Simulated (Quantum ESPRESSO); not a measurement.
# Band gap under strain: tetragonal ZnSe monolayer

Runs of a tetragonal ZnSe monolayer, by PBE in Quantum ESPRESSO; each point is a run of its own.

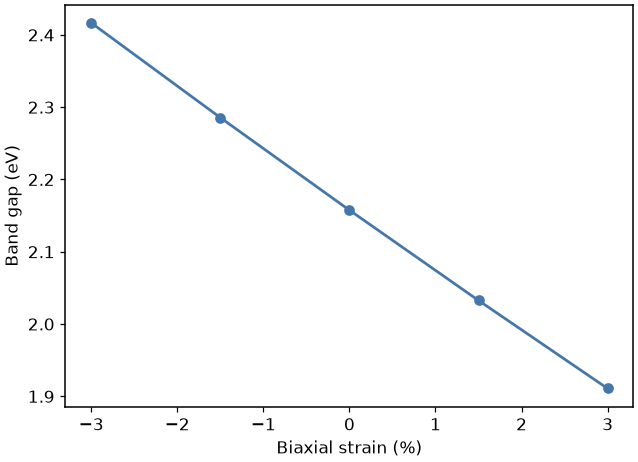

The gap is 2.16 eV in the starting cell, from which the strain counts, 2.42 eV at −3 % and 1.91 eV at +3 %. The gaps are taken between the mesh's k-points, so a finer mesh can make them a little smaller.

```
Biaxial strain (%)  Band gap (eV)
                −3           2.42
              −1.5           2.29
                 0           2.16
               1.5           2.03
                 3           1.91
```

Unless a measurement is named, the values are calculated.

Cost of the run (Quantum ESPRESSO, whole script of 5 runs, PBE, ZnSe, k-mesh 10×10×1, cutoff 45 Ry): 10 min of wall time on 4 MPI ranks of Arm Neoverse V2, shared host.

[This study's Quantum ESPRESSO runs used version 7.5.]
